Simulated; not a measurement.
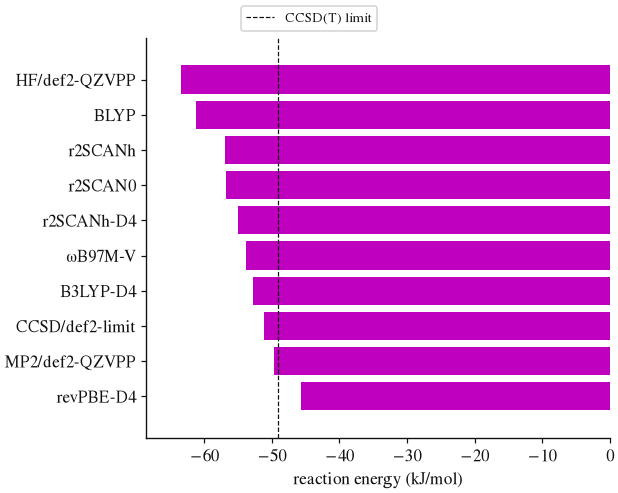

Electronic reaction energy of BSiNH₅SOF (O[SiH](F)NBS) + H₂O (O) → SiH₃O₂F (O[SiH](O)F) + BNH₄S (NBS) (SMILES in brackets) at several levels (functionals in def2-TZVPP unless a basis is named), isolated molecules at PBE0-D4 triple-zeta geometries, minima by their frequencies, no zero-point or thermal terms. The line is frozen-core CCSD(T) at the basis limit (MP2 extrapolated from triple and quadruple zeta, plus CCSD(T) less MP2 in a smaller set). No dispersion term is added to BLYP, r2SCANh and r2SCAN0. The distance of MP2/def2-QZVPP to the limit includes basis error.

Which level comes closest to the line (CCSD(T) limit), and which misses most?

Answer. Closest MP2/def2-QZVPP (−49.7 kJ/mol), against −49.2 kJ/mol; farthest HF/def2-QZVPP (−63.5 kJ/mol).

What range do the values span, the line included?

Answer. From −63.5 kJ/mol (HF/def2-QZVPP) to −45.7 kJ/mol (revPBE-D4).

Note: one conformer of each flexible molecule.
